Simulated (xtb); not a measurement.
**GFN2-xTB run of C2H6Zn (dimethylzinc)**

What is the vertical ionisation energy of C2H6Zn (dimethylzinc) at GFN2-xTB? 

Program for the calculation: xtb 6.7.1.

8 further runs of the same task are left out: 8 set aside as unsound or not needed.

### Step 1. The system as given

C2H6Zn has 9 atoms, charge 0, and is taken as a singlet. As SMILES, `[CH3][Zn][CH3]`. The shape is that of a PBE0-D4/def2-TZVP optimisation.

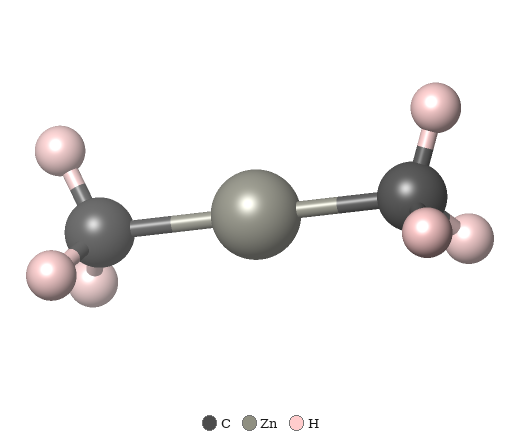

Viewed from a chosen angle; carbon dark grey, zinc grey, hydrogen pink.

### Step 2. Energy and forces at GFN2-xTB

Input file .CHRG:

```
0
```

Input file .UHF:

```
0
```

Input file struc.xyz:

```xyz
9

C     -0.93430000     1.30060000    -1.08700000
Zn     0.01010000    -0.00500000    -0.00200000
C      0.95400000    -1.31080000     1.08320000
H     -1.80690000     0.85370000    -1.57100000
H     -0.28770000     1.70320000    -1.87140000
H     -1.28340000     2.13970000    -0.47930000
H      0.46730000    -2.28870000     1.03560000
H      1.98550000    -1.43490000     0.74260000
H      0.98390000    -1.00400000     2.13220000
```

The run is started by

```sh
$ xtb struc.xyz --json --grad > xtb.out 2> xtb.err
```

Standard output:

```text
* xtb version 6.7.1
[...]
          :  # basis functions                  18          :
[...]
          :  # electrons                        16          :
[...]
          :  Hamiltonian                  GFN2-xTB          :
[...]
          :  net charge                          0          :
          :  unpaired electrons                  0          :
[...]
   *** convergence criteria satisfied after 11 iterations ***
[...]
         ::                     SUMMARY                     ::
         :::::::::::::::::::::::::::::::::::::::::::::::::::::
         :: total energy              -7.821269977728 Eh    ::
         :: gradient norm              0.024117437549 Eh/a0 ::
         :: HOMO-LUMO gap              5.401193008842 eV    ::
         ::.................................................::
         :: SCC energy                -7.930990765389 Eh    ::
         :: -> isotropic ES            0.038883967673 Eh    ::
         :: -> anisotropic ES          0.003089106614 Eh    ::
         :: -> anisotropic XC          0.005465041919 Eh    ::
         :: -> dispersion             -0.003005713122 Eh    ::
         :: repulsion energy           0.109720787661 Eh    ::
         :: add. restraining           0.000000000000 Eh    ::
         :: total charge               0.000000000000 e     ::
         :::::::::::::::::::::::::::::::::::::::::::::::::::::
[...]
         8        2.0000           -0.3492293              -9.5030 (HOMO)
         9                         -0.1507391              -4.1018 (LUMO)
[...]
     #   Z          covCN         q      C6AA      α(0)
     1   6 C        3.615    -0.224    25.551     7.294
     2  30 Zn       1.686     0.252   122.204    21.594
     3   6 C        3.615    -0.224    25.551     7.294
     4   1 H        0.924     0.033     2.549     2.497
     5   1 H        0.924     0.033     2.549     2.497
     6   1 H        0.924     0.033     2.548     2.496
     7   1 H        0.924     0.033     2.549     2.497
     8   1 H        0.924     0.033     2.549     2.497
     9   1 H        0.924     0.033     2.549     2.497
[...]
molecular dipole:
                 x           y           z       tot (Debye)
 q only:        0.000       0.000      -0.000
   full:        0.000       0.000      -0.000       0.000
molecular quadrupole (traceless):
[...]
          | TOTAL ENERGY               -7.821269977728 Eh   |
          | GRADIENT NORM               0.024117437549 Eh/α |
          | HOMO-LUMO GAP               5.401193008842 eV   |
           -------------------------------------------------
[...]
```

Standard error:

```text
normal termination of xtb
```

Wall time 0.038 s (1 thread of Intel Xeon Platinum 8259CL at 2.50GHz (Skylake/Cascade Lake), shared host).

### Step 3. The doublet cation

Input file struc.tmol:

```
$coord
     -1.765571118238      2.457777797688     -2.054132297468  c
      0.019086233859     -0.009448630623     -0.003779452249  zn
      1.802798722893     -2.477053004159      2.046951338195  c
     -3.414546134586      1.613259192593     -2.968759741787  h
     -0.543674206055      3.218581535463     -3.536433469625  h
     -2.425274508345      4.043446988862     -0.905745731533  h
      0.883069018038     -4.325016181431      1.957000374662  h
      3.752051220444     -2.711568016226      1.403310620147  h
      1.859301534019     -1.897285029124      4.029274042927  h
$end
```

The run is started by

```sh
$ xtb struc.tmol --chrg 1 --uhf 1 --grad > struc.out 2> xtb.err
```

Standard output:

```text
* xtb version 6.7.1
[...]
          :  # basis functions                  18          :
[...]
          :  # electrons                        15          :
[...]
          :  Hamiltonian                  GFN2-xTB          :
[...]
          :  net charge                          1          :
          :  unpaired electrons                  1          :
[...]
   *** convergence criteria satisfied after 11 iterations ***
[...]
         ::                     SUMMARY                     ::
         :::::::::::::::::::::::::::::::::::::::::::::::::::::
         :: total energy              -7.346850206696 Eh    ::
         :: gradient norm              0.052666471750 Eh/a0 ::
         :: HOMO-LUMO gap              5.543769017116 eV    ::
         ::.................................................::
         :: SCC energy                -7.456570994354 Eh    ::
         :: -> isotropic ES            0.136734449323 Eh    ::
         :: -> anisotropic ES         -0.013719752967 Eh    ::
         :: -> anisotropic XC          0.008688909467 Eh    ::
         :: -> dispersion             -0.002300665199 Eh    ::
         :: repulsion energy           0.109720787658 Eh    ::
         :: add. restraining           0.000000000000 Eh    ::
         :: total charge               1.000000000000 e     ::
         :::::::::::::::::::::::::::::::::::::::::::::::::::::
[...]
         8        1.0000           -0.6004550             -16.3392 (HOMO)
         9                         -0.3967253             -10.7954 (LUMO)
[...]
     #   Z          covCN         q      C6AA      α(0)
     1   6 c        3.615    -0.135    23.645     7.017
     2  30 zn       1.686     0.332   121.134    21.500
     3   6 c        3.615    -0.135    23.645     7.017
     4   1 h        0.924     0.156     1.350     1.817
     5   1 h        0.924     0.156     1.350     1.817
     6   1 h        0.924     0.156     1.350     1.817
     7   1 h        0.924     0.156     1.350     1.817
     8   1 h        0.924     0.156     1.350     1.817
     9   1 h        0.924     0.156     1.350     1.817
[...]
molecular dipole:
                 x           y           z       tot (Debye)
 q only:        0.019      -0.010      -0.004
   full:        0.019      -0.010      -0.004       0.054
molecular quadrupole (traceless):
[...]
          | TOTAL ENERGY               -7.346850206696 Eh   |
          | GRADIENT NORM               0.052666471750 Eh/α |
          | HOMO-LUMO GAP               5.543769017116 eV   |
           -------------------------------------------------
[...]
```

Standard error:

```text
normal termination of xtb
```

It took 0.046 s on 1 thread of Intel Xeon Platinum 8259CL at 2.50GHz (Skylake/Cascade Lake), shared host.

### Step 4. What came out

At GFN2-xTB:

| quantity | value |
| --- | --- |
| singlet C2H6Zn: total energy | -7.82127 Eh |
| singlet C2H6Zn: dipole moment | 0.00 D |
| singlet C2H6Zn: HOMO energy | -9.50 eV |
| singlet C2H6Zn: LUMO energy | -4.10 eV |
| singlet C2H6Zn: HOMO–LUMO gap | 5.40 eV |
| singlet C2H6Zn: dispersion energy | -7.89 kJ/mol |
| singlet C2H6Zn: largest force on an atom | 0.749 eV/Å |
| singlet C2H6Zn: mean polarisability (D4 model) | 51.2 bohr³ |
| doublet cation: total energy | -7.34685 Eh |
| doublet cation: HOMO energy (partly filled) | -16.34 eV |
| doublet cation: LUMO energy | -10.80 eV |
| doublet cation: dispersion energy | -6.04 kJ/mol |
| doublet cation: largest force on an atom | 1.824 eV/Å |
| doublet cation: mean polarisability (D4 model) | 46.4 bohr³ |
| vertical ionisation energy (to the doublet cation) | 12.910 eV |

The vertical ionisation energy comes to 12.91 eV (298 kcal/mol). The largest force (singlet C2H6Zn) is 0.75 eV/Å: the shape isn't a stationary point for this species at this level. xTB total energies overstate such differences by several eV unless an empirical shift is taken off; none is applied here. Mulliken charges (doublet cation) run from -0.13 on C1 to +0.33 on Zn2.
